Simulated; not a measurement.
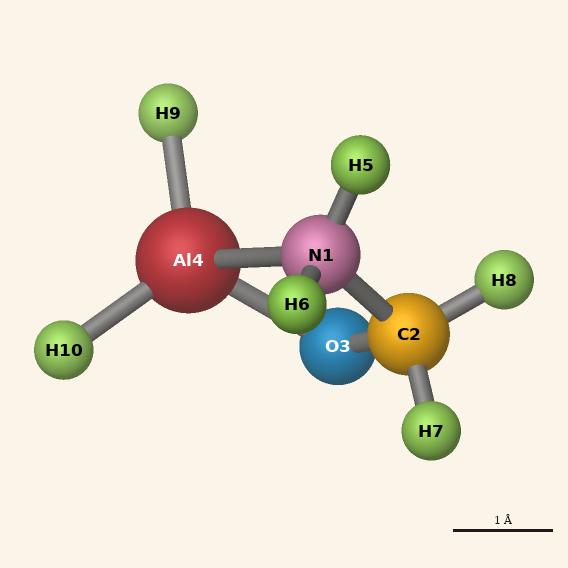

The view is orthographic, and the bar gives the scale. Computed geometry: PBE-D4/def2-SVP optimisation. No frequency run is at hand to confirm it as a minimum.

Give an XYZ file in the frame of the picture: x to the right, y up, z towards the viewer, origin at the mean of the atomic positions.

```xyz
10
CH6AlNO
N    0.13   0.30   0.84
C    1.02  -0.51  -0.10
O    0.30  -0.63  -1.27
Al  -1.21   0.24  -0.77
H    0.53   1.20   1.11
H   -0.11  -0.21   1.71
H    1.25  -1.49   0.39
H    1.98   0.04  -0.22
H   -1.41   1.73  -1.33
H   -2.47  -0.67  -0.36
```

Timing: the calculation behind this (10 atoms in its input) took 43 s on 2 threads of Arm Neoverse V2. The host was shared with other jobs. The program was a development build.
